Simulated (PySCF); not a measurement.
**C₅H₅O, charge +1, SMILES `c1cc[o+]cc1`: what the electrons do**

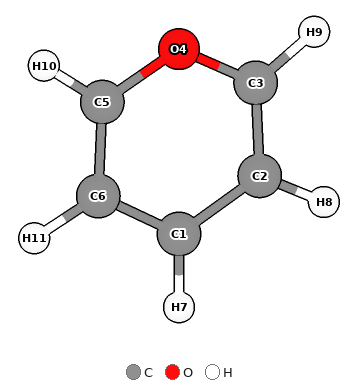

The molecule, with its atoms numbered as below. No frequency check shows the geometry to be a minimum.

Geometry (Å), atoms numbered from 1:

```
C1      -0.0004    1.3994    0.0000
C2      -1.2014    0.6901    0.0000
C3      -1.1404   -0.6885    0.0000
O4       0.0004   -1.3281    0.0000
C5       1.1408   -0.6879    0.0000
C6       1.2011    0.6907    0.0000
H7      -0.0007    2.4800    0.0000
H8      -2.1551    1.1945    0.0000
H9      -2.0110   -1.3346    0.0000
H10      2.0117   -1.3335    0.0000
H11      2.1545    1.1956    0.0000
```

### 1. Bonding charge

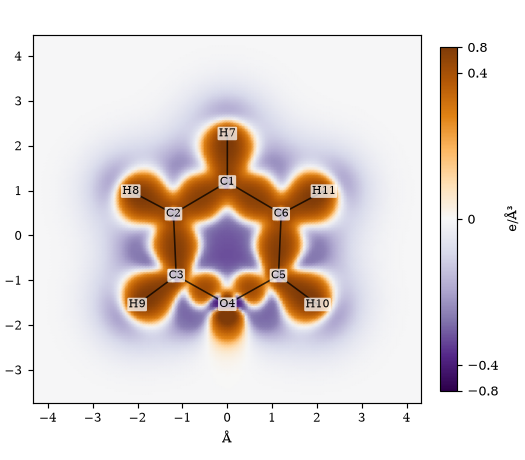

Deformation density (molecule less spherical, spin-averaged free atoms) in the molecular plane; colour scale in e/Å³, logarithmic beyond ±0.1; orange: gain, purple: loss.

Computed with PySCF, B3LYP/def2-SVP, geometry: GFN2-xTB.

Q: Describe the bonding that the map shows.

A: C3–H9 and C5–H10: +0.82 e/Å³ at the bond critical point (bond length 1.08 Å, Mayer order 1.0). C1–H7: +0.79 e/Å³ at the bond critical point (bond length 1.08 Å, Mayer order 1.0). C2–H8 and C6–H11: +0.77 e/Å³ at the bond critical point (bond length 1.08 Å, Mayer order 1.0). C2–C3 and C5–C6: +0.68 e/Å³ at the bond critical point (bond length 1.38 Å, Mayer order 1.5). C1–C2 and C1–C6: +0.64 e/Å³ at the bond critical point (bond length 1.40 Å, Mayer order 1.4). C3–O4 and O4–C5: +0.19 e/Å³ at the bond critical point (bond length 1.31 Å, Mayer order 1.2). In all, 2.4 electrons gather in the regions of gain relative to the promolecule of neutral atoms (the regions of loss give up this much and the cation's charge besides).

Q: Where do the Hirshfeld charges lie?

A: The highest Hirshfeld charge is on C3 and C5 (+0.15 e), the lowest on C2 and C6 (+0.02 e).

### 2. Bond critical points

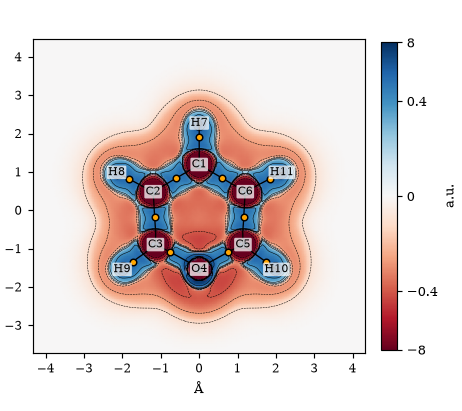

Negative Laplacian of the density (−∇²ρ) in the molecular plane (blue positive, red negative, colour scale in a.u., logarithmic beyond ±0.04), with bond paths and bond critical points (dots).

Q: At which bond critical points in this plane is charge locally concentrated, and at which depleted?

A: Concentrated (∇²ρ < 0): C2–C3 and C5–C6 (−0.86 a.u.); C1–C2 and C1–C6 (−0.81 a.u.); C3–H9 and C5–H10 (−1.26 a.u.); C1–H7 (−1.21 a.u.); C2–H8 and C6–H11 (−1.18 a.u.). Depleted (∇²ρ > 0): C3–O4 and O4–C5 (+0.25 a.u., H = −0.488). A positive Laplacian with clearly negative H marks a strongly polar covalent bond, whose critical point lies close to the core of the less electronegative atom.

Q: Where along C3–H9 does the critical point lie?

A: 0.74 Å from C3 and 0.35 Å from H9.

### 3. Local ionisation energy

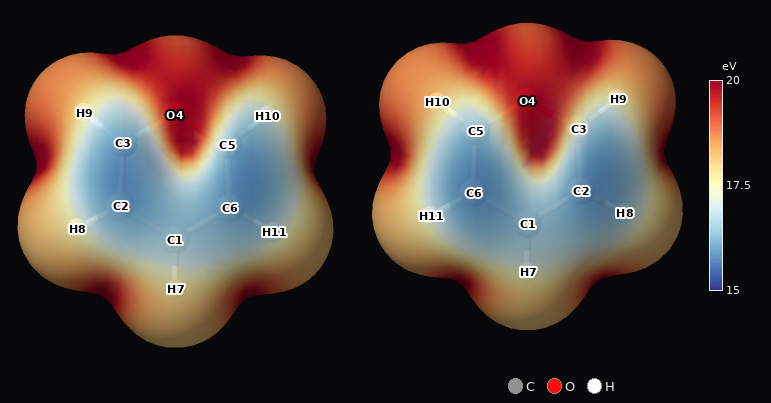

Average local ionisation energy on the surface of electron density 0.001 a.u. (back view left, front view right).

Q: Locate the minima of the map.

A: The lowest value is 15.7 eV, off the molecular plane, over C2 (2.0 Å), and at like points elsewhere. Further minima include 18.1 eV, 1.3 Å from H7; 19.0 eV, 1.7 Å from O4. For comparison, the highest occupied orbital lies at −13.9 eV.

### 4. Magnetic shielding

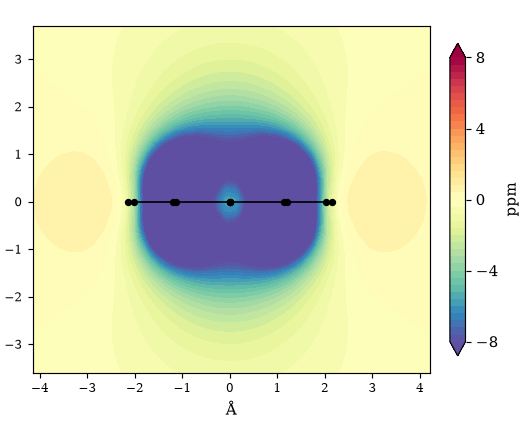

Isotropic NICS in a plane perpendicular to the 6-membered ring C1/C2/C3/O4/C5/C6; GIAO shieldings; atoms are projected onto the map; negative values mean shielding.

Method: PBE/cc-pVDZ; geometry: GFN2-xTB; program: PySCF.

Q: Is the ring aromatic by this magnetic criterion?

A: It is strongly diatropic (aromatic): NICS(0) = −5.5, NICS(1) = −9.2, NICS(1)zz = −24.3 ppm.

### 5. The π system

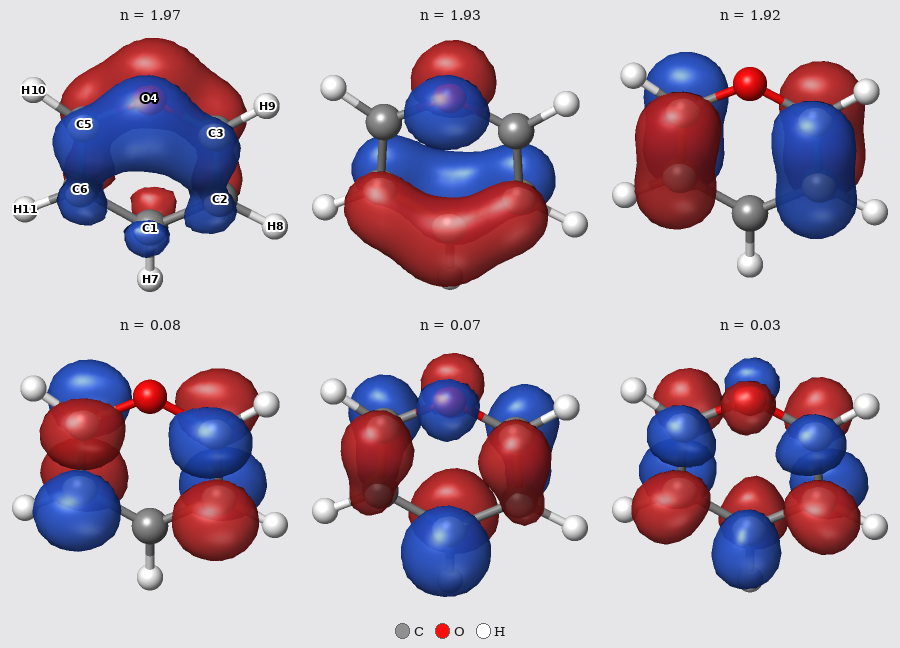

Natural orbitals of the π active space, CASSCF(6,6), singlet state, in order of falling occupation.

Method: def2-SVP basis; geometry: GFN2-xTB; program: PySCF.

Q: How multiconfigurational is the state?

A: The leading determinant weighs 0.91; the effective number of unpaired electrons, Σ n²(2−n)², is 0.09; the most occupied of the weakly occupied orbitals holds 0.08 e, as in an ordinary closed-shell π system. The active space lowers the energy by 1.82 eV against Hartree–Fock.

Q: Where does the lowest triplet lie relative to the singlet, at this geometry and within this active space?

A: 4.07 eV above it by strongly contracted NEVPT2 (+4.04 eV by CASSCF); a small basis tends to put such gaps a few tenths of an eV too high. This is a vertical energy for π states alone; a state that uses lone pairs or σ orbitals may lie lower.

Time and hardware: 3 timed runs behind this (inputs of 11 atoms) needed 13 to 57 s of wall time each, on one thread of Arm Neoverse V2. The hosts were shared with other jobs.
